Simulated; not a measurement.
# Structural relaxation of random alloy of the tetragonal HfO2-TiO2 line, x = 0.5 (96 atoms)

Wanted: the relaxed structure of random alloy of the tetragonal HfO2-TiO2 line, x = 0.5 (96 atoms) and its electronic structure.

Program: an electronic-structure code. Level of theory: Kohn-Sham DFT, PBE, PAW (set soft_2), plane waves. Results are calculated unless marked as measured.

## (1) Starting point

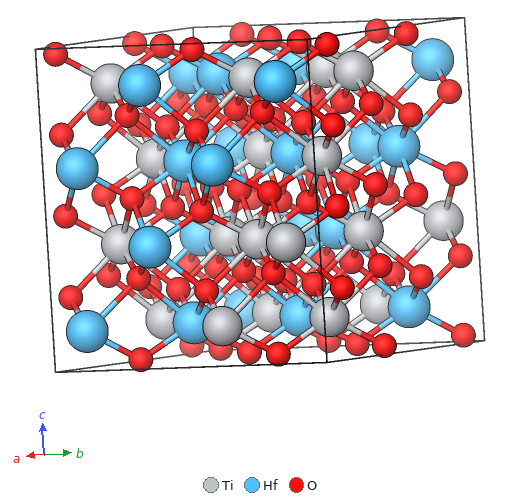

The starting structure, seen slightly off an axis (titanium light grey, hafnium blue, oxygen red). Some periodic images of atoms are drawn too.

The cell holds 96 atoms: 16 Ti, 16 Hf and 64 O. Its edges and angles: a = 9.900 Å, b = 9.900 Å, c = 10.198 Å, α = 90.0°, β = 90.0°, γ = 90.0°. It derives from HfO2 (tetragonal HfO2-TiO2) and TiO2, repeated 2×2×2. Tetragonal HfO2-TiO2: 96 atoms, 16 of 32 Hf sites given to Ti at random, cell and internal coordinates interpolated linearly between the end members (Vegard's rule); not relaxed, displaced by a Gaussian of 0.02 Å. Lattice constants are starting values near those of PBE.

Limits known from the start: The host structure and its lattice constant were typed by rule, without a check against the phase diagram. No spin–orbit coupling is included, so levels derived from the heavy atoms are approximate.

## (2) Single point at the start

A single point comes first, to see the forces before anything moves.

input.yaml

```yaml
crystal:
  lattice:
    - [9.9002, 0.0, 0.0]
    - [0.0, 9.9002, 0.0]
    - [0.0, 0.0, 10.1985]
  atoms:
    - { symbol: Ti, position: [0.25328, 0.37376, 0.12396] }
    - { symbol: Hf, position: [0.24783, 0.12675, 0.37049] }
    - { symbol: O, position: [0.12852, 0.99846, 0.02563] }
    - { symbol: O, position: [0.1245, 0.00295, 0.27096] }
    - { symbol: O, position: [0.37435, 0.99922, 0.47722] }
    - { symbol: O, position: [0.37278, 0.99965, 0.22328] }
    - { symbol: Hf, position: [9.0e-05, 0.12618, 0.12284] }
    - { symbol: Hf, position: [0.00231, 0.37682, 0.37599] }
    - { symbol: O, position: [0.37682, 0.24862, 0.02476] }
    - { symbol: O, position: [0.37311, 0.24946, 0.27604] }
    - { symbol: O, position: [0.1236, 0.2492, 0.47365] }
    - { symbol: O, position: [0.12329, 0.24864, 0.22498] }
    - { symbol: Ti, position: [0.24774, 0.37547, 0.62825] }
    - { symbol: Hf, position: [0.2515, 0.12461, 0.87326] }
    - { symbol: O, position: [0.12349, 0.00342, 0.5251] }
    - { symbol: O, position: [0.12371, 0.00039, 0.77912] }
    - { symbol: O, position: [0.37524, 0.00125, 0.97559] }
    - { symbol: O, position: [0.37429, 0.99769, 0.72431] }
    - { symbol: Hf, position: [0.99958, 0.12619, 0.62665] }
    - { symbol: Hf, position: [0.00188, 0.37558, 0.87674] }
    - { symbol: O, position: [0.37348, 0.25253, 0.52601] }
    - { symbol: O, position: [0.3744, 0.25099, 0.77485] }
    - { symbol: O, position: [0.12729, 0.25307, 0.97929] }
    - { symbol: O, position: [0.12218, 0.24708, 0.72401] }
    - { symbol: Hf, position: [0.25032, 0.87677, 0.12562] }
    - { symbol: Hf, position: [0.24591, 0.62438, 0.37662] }
    - { symbol: O, position: [0.12546, 0.50154, 0.02456] }
    - { symbol: O, position: [0.12459, 0.50038, 0.2758] }
    - { symbol: O, position: [0.3754, 0.50024, 0.47368] }
    - { symbol: O, position: [0.37576, 0.50025, 0.22722] }
    - { symbol: Ti, position: [0.00242, 0.62537, 0.12426] }
    - { symbol: Ti, position: [0.99871, 0.87586, 0.37515] }
    - { symbol: O, position: [0.37431, 0.75009, 0.02378] }
    - { symbol: O, position: [0.37641, 0.7491, 0.2774] }
    - { symbol: O, position: [0.12582, 0.7512, 0.47285] }
    - { symbol: O, position: [0.12534, 0.7515, 0.22313] }
    - { symbol: Hf, position: [0.24946, 0.87507, 0.62231] }
    - { symbol: Ti, position: [0.25064, 0.62671, 0.87331] }
    - { symbol: O, position: [0.12571, 0.49735, 0.52492] }
    - { symbol: O, position: [0.12174, 0.50227, 0.7758] }
    - { symbol: O, position: [0.37495, 0.49843, 0.9775] }
    - { symbol: O, position: [0.37897, 0.49625, 0.72742] }
    - { symbol: Hf, position: [0.00329, 0.62568, 0.62265] }
    - { symbol: Hf, position: [0.00174, 0.87463, 0.87382] }
    - { symbol: O, position: [0.37252, 0.75111, 0.52655] }
    - { symbol: O, position: [0.37374, 0.75105, 0.77276] }
    - { symbol: O, position: [0.12662, 0.75009, 0.97463] }
    - { symbol: O, position: [0.12479, 0.75176, 0.72647] }
    - { symbol: Hf, position: [0.75107, 0.37528, 0.12515] }
    - { symbol: Ti, position: [0.75125, 0.12547, 0.37634] }
    - { symbol: O, position: [0.62437, 0.99508, 0.02704] }
    - { symbol: O, position: [0.62942, 0.00089, 0.2748] }
    - { symbol: O, position: [0.87472, 0.99976, 0.47503] }
    - { symbol: O, position: [0.87273, 0.99896, 0.22304] }
    - { symbol: Ti, position: [0.5005, 0.1244, 0.12597] }
    - { symbol: Ti, position: [0.49965, 0.37699, 0.37542] }
    - { symbol: O, position: [0.87943, 0.24617, 0.02373] }
    - { symbol: O, position: [0.87682, 0.25511, 0.27451] }
    - { symbol: O, position: [0.62509, 0.24954, 0.47761] }
    - { symbol: O, position: [0.62442, 0.25137, 0.22437] }
    - { symbol: Hf, position: [0.74743, 0.37563, 0.62599] }
    - { symbol: Ti, position: [0.75261, 0.12478, 0.87379] }
    - { symbol: O, position: [0.62614, 0.00049, 0.52555] }
    - { symbol: O, position: [0.62485, 0.00234, 0.77572] }
    - { symbol: O, position: [0.87885, 0.00224, 0.97629] }
    - { symbol: O, position: [0.87171, 0.00122, 0.72582] }
    - { symbol: Ti, position: [0.50164, 0.12711, 0.62421] }
    - { symbol: Hf, position: [0.50166, 0.37386, 0.87883] }
    - { symbol: O, position: [0.87231, 0.24644, 0.52176] }
    - { symbol: O, position: [0.8732, 0.24774, 0.77884] }
    - { symbol: O, position: [0.62434, 0.24729, 0.97719] }
    - { symbol: O, position: [0.62382, 0.2475, 0.72672] }
    - { symbol: Ti, position: [0.75126, 0.87412, 0.12776] }
    - { symbol: Ti, position: [0.75026, 0.62827, 0.37599] }
    - { symbol: O, position: [0.62815, 0.50022, 0.02261] }
    - { symbol: O, position: [0.62995, 0.4989, 0.27461] }
    - { symbol: O, position: [0.87359, 0.49959, 0.47548] }
    - { symbol: O, position: [0.87541, 0.50134, 0.22851] }
    [... 12 atom lines left out ...]
    - { symbol: Hf, position: [0.50169, 0.62812, 0.62649] }
    - { symbol: Ti, position: [0.50179, 0.87323, 0.8733] }
    - { symbol: O, position: [0.87209, 0.75249, 0.5245] }
    - { symbol: O, position: [0.87783, 0.74842, 0.77414] }
    - { symbol: O, position: [0.62519, 0.75186, 0.97512] }
    - { symbol: O, position: [0.62543, 0.75003, 0.72535] }
kpoints:
  mp_grid: { grid: [2, 2, 2] }
hamiltonian:
  xc: pbe
scf:
  occupations: { method: fermi_dirac, width: 0.025 }
output:
  forces: true
```

Run with:

```sh
> dft run input.yaml --threads 5 --pin off --max-ram 76800MiB --backend cuda --events-out ev --progress --plain --runs-dir out
```

Numbers of over 12 decimals in the logs are rounded to 6 here.

The log of the run:

```text
Engine: dft, x86_64-unknown-linux-gnu
Pseudopotentials: kind: paw
Pseudopotential: Ti, paw, valence charge 12, recommended cutoff 420 eV (normal), Ti.paw
Pseudopotential: Hf, paw, valence charge 26, recommended cutoff 420 eV (normal), Hf.paw
Pseudopotential: O, paw, valence charge 6, recommended cutoff 420 eV (normal), O.paw
Functional definition: PBE
  parameter kappa = 0.804
  parameter beta = 0.066725
  exchange = pbe_x(kappa = kappa, mu = beta*pi^2/3)
  correlation = pbe_c(beta = beta)
concurrent solve slots: 4 of 5 are kept, ahead of what memory takes: no pass of the eigensolver takes more rounds on 4
device memory: the entry about to start is reckoned to put 16.3 GiB on a device that reports 78.0 GiB free
GPU FFT provider: cuFFT
GPU libraries: cuBLAS 13.8.2, cuFFT 12.4.0, cuSOLVER 12.3.4
Crystal: 96 atoms, lattice volume = 999.595 Å³
Basis set: ecut = 420 eV, 19551 PW (Γ), exchange–correlation on 144×144×144 points (8 copies of the dense FFT grid, shifted against one another)
Bands: 592, of which v1, the nominal top of the filled ones, is band 496 counted from 1 (495 counted from 0)
Symmetry: 1 space group operations
Space group: P1 (ITA 1), of the structure as read, at distance tolerance 1.0e-4 Å
k-points: 8
Non-local potential: Ti, projectors of the file, l = 0: 3, l = 1: 2, l = 2: 3, l = 3: 1
Non-local potential: Hf, projectors of the file, l = 0: 3, l = 1: 2, l = 2: 2, l = 3: 3
Non-local potential: O, projectors of the file, l = 0: 2, l = 1: 2, l = 2: 1
PAW form: soft (Blöchl's): semilocal exchange-correlation on the pseudo side does not see the compensation charge
PAW one-centre angular grid: Ti, 590 points (default); XC on 64 Gauss nodes
PAW one-centre angular grid: Hf, 590 points (default); XC on 64 Gauss nodes
PAW one-centre angular grid: O, 110 points (default); XC on 64 Gauss nodes
Initial density: superposition of atomic densities (neutral atoms: chi_scale 0, normalization atom), corrected by the library's trained network
Initial wavefunctions: pseudopotential atomic-orbital guess
GPU buffer pool allocated for 373248 grid points (all kernels)
GPU transforms: local potential and band sums: pruned to the plane-wave sphere, on 72×72×72
Functional: x = pbe(κ = 0.804, μ = 0.219515), c = pbe(β = 0.066725)
SCF iter   1: F=—  HF=-327988.206469 eV  |F-HF|=—  |Δ(HF+E_count)|=         —  Δρ=5.10e-3  dr2=2.08e-1  ethr=1.77e-3  ⟨swp⟩=5.0  Hψ=14548  notcnv=0  defer=264
preconditioner: auto → Resta (q_TF=auto, 2.725 Å⁻¹)  ε∞=6.0  [insulator: Δε(μ)=2.098 eV  Ē_g=16.045 eV  σ=0.025 eV  W_gap=1.00  n_scr=340 (ndim 8)  ℏωp=35.8 eV  f_vac=0.040  D(μ)=0.00/eV (n_scr^D=0)  ε∞_Penn≈6.0]
SCF iter   2: F=—  HF=-327988.206217 eV  |F-HF|=—  |Δ(HF+E_count)|=   2.52e-4  Δρ=3.21e-3  dr2=7.18e-2  ethr=2.10e-5  ⟨swp⟩=2.0  Hψ=8826  notcnv=0  defer=602
SCF iter   3: F=—  HF=-327988.208545 eV  |F-HF|=—  |Δ(HF+E_count)|=   2.33e-3  Δρ=1.60e-3  dr2=1.34e-2  ethr=7.24e-6  ⟨swp⟩=3.1  Hψ=5892  notcnv=0  defer=466
automatic band count: iteration 3 solves 575 bands in place of 592: the levels show a gap, and the empty bands left out lie too high to hold charge; the band table lists the bands solved (type scf.n_extra_bands for more)
SCF iter   4: F=—  HF=-327988.211193 eV  |F-HF|=—  |Δ(HF+E_count)|=   2.65e-3  Δρ=6.18e-4  dr2=3.61e-3  ethr=1.35e-6  ⟨swp⟩=2.8  Hψ=6520  notcnv=0  defer=466
SCF iter   5: F=—  HF=-327988.207062 eV  |F-HF|=—  |Δ(HF+E_count)|=   4.13e-3  Δρ=1.74e-4  dr2=3.83e-4  ethr=3.64e-7  ⟨swp⟩=2.0  Hψ=6236  notcnv=0  defer=466
SCF iter   6: F=—  HF=-327988.207073 eV  |F-HF|=—  |Δ(HF+E_count)|=   1.13e-5  Δρ=1.08e-4  dr2=1.40e-4  ethr=3.86e-8  ⟨swp⟩=2.0  Hψ=7510  notcnv=0  defer=466
SCF iter   7: F=—  HF=-327988.214676 eV  |F-HF|=—  |Δ(HF+E_count)|=   7.60e-3  Δρ=4.15e-5  dr2=2.22e-5  ethr=1.41e-8  ⟨swp⟩=2.0  Hψ=8312  notcnv=0  defer=466
SCF iter   8: F=—  HF=-327988.212597 eV  |F-HF|=—  |Δ(HF+E_count)|=   2.08e-3  Δρ=2.51e-5  dr2=6.60e-6  ethr=2.24e-9  ⟨swp⟩=2.0  Hψ=7078  notcnv=0  defer=466
SCF iter   9: F=—  HF=-327988.212600 eV  |F-HF|=—  |Δ(HF+E_count)|=   2.07e-6  Δρ=1.18e-5  dr2=1.53e-6  ethr=6.65e-10  ⟨swp⟩=2.0  Hψ=7718  notcnv=0  defer=466
SCF iter  10: F=—  HF=-327988.212600 eV  |F-HF|=—  |Δ(HF+E_count)|=   4.26e-7  Δρ=5.78e-6  dr2=3.73e-7  ethr=1.54e-10  ⟨swp⟩=2.0  Hψ=7942  notcnv=0  defer=466
SCF iter  11: F=-327988.212600 eV  HF=-327988.212600 eV  |F-HF|=2.64e-8  |Δ(HF+E_count)|=   6.47e-8  Δρ=2.10e-6  dr2=3.55e-8  ethr=1.01e-11  ⟨swp⟩=4.0  Hψ=14765  notcnv=0
SCF 1 converged in 11 iterations: F = -327988.212600 eV  dr2 = 3.55e-8
  greatest PAW one-centre occupation: 0.999 electrons in one spin orbital (limit 2), on the Ti atom at site 73 (counted from 0), in its partial waves of l = 0
SCF converged after 11 iterations
Free energy (F): -327988.212600 eV
Harris-Foulkes:  -327988.212600 eV  (|F-HF|=2.64e-8)
Internal energy: -327988.212600 eV  (E = F + TS)
E sigma→0 (E₀):  -327988.212600 eV
Fermi energy:    13.944676 eV
--- Per-component energies (eV) ---
  E_band       = -2319.793216
  E_kinetic    = 22335.174714
  E_local      = -127111.103803  (includes V_loc(G=0)·N_el)
  E_nonlocal   = -16757.510518
  E_hartree    = 56830.964767
  E_xc         = -11115.871702
  E_vxc        = -12282.227795  (∫ρ·V_xc dr)
  E_paw        = -137675.589476  (= ΣΔE_a)
  E_vpaw       = 17833.778641  (= ΣTr[D̂ρ^β])
  E_aug_tail   = 0.160383  (compensation charges beyond the density's cutoff)
  E_ewald      = -114494.436965
  E_smearing   = -0.000000  (= −TS)
  E_closure    = -0.000000  (closes the sum)
  Σ components = -327988.212600   (vs F -327988.212600, Δ=0.00e0)
--- Forces (eV/Å), atoms counted from 1 ---
  atom   1  Ti    -0.14868902    -0.02036970     0.26997544
  atom   2  Hf     0.33762562    -0.34914895     1.03435099
  atom   3  O     -0.54503772     0.53391227    -0.56573106
  atom   4  O     -1.41015929    -1.66439865     1.04673640
  atom   5  O      1.30108287    -0.65351992    -1.00006491
  atom   6  O      1.94368352     1.36808771     0.19078503
  atom   7  Hf     0.05991100    -0.90765740     0.22521412
  atom   8  Hf    -0.65234043    -0.11468160    -0.22544441
  atom   9  O     -0.13369137     0.23937797     1.69028729
  atom  10  O      1.51881130     1.62753510    -0.33140329
  atom  11  O      0.32447491     0.22920866     0.88422664
  atom  12  O      1.66854241     1.59328638    -0.43983592
  atom  13  Ti     1.01056895    -0.35091804    -0.06001882
  atom  14  Hf     0.28867907     0.06930701     0.43073817
[...]
atom  95  O      0.22337100    -0.16278532    -1.48507935
  atom  96  O      1.18657552     1.61061369     0.38038589
  max |Σ_I F_I| component: 1.31e-4 eV/Å
```

Wall time 6.3 s (1 × NVIDIA H100 80GB HBM3 with 5 threads of AMD EPYC 7R13 (Zen 3), shared host); peak memory 1.4 GiB; 14 s of CPU time.

That memory is the host's; the program planned up to 16.3 GiB on the GPU.

Read from the output:

| Item | Value |
| --- | --- |
| free energy | -327988.2126 eV |
| free energy per atom | -3416.5439 eV/atom |
| SCF cycles | 11 |
| r.m.s. force component | 0.7974 eV/Å |
| longest force | 2.612 eV/Å |
| Fermi energy | 13.94 eV |

The r.m.s. force component of 0.80 eV/Å sets the starting point.

Length of the force by element:

```tsv
element	coordination	atoms	mean length of the force (eV/Å)	spread	least	most
Hf	all	16	0.914	0.335	0.434	1.65
O	all	64	1.51	0.517	0.348	2.61
Ti	all	16	0.528	0.230	0.117	1.07
```

(Continued in part 2 of 4.)

[Logs are printed without paths, hosts, clocks, repeated set-up lines and the standing remarks that a program may print on its own settings, such as how far it seeks lower states.]

[Hosts, paths, dates, database ids (printed as entryN), source tags and the programs' standing remarks are cut or masked in the printed files.]
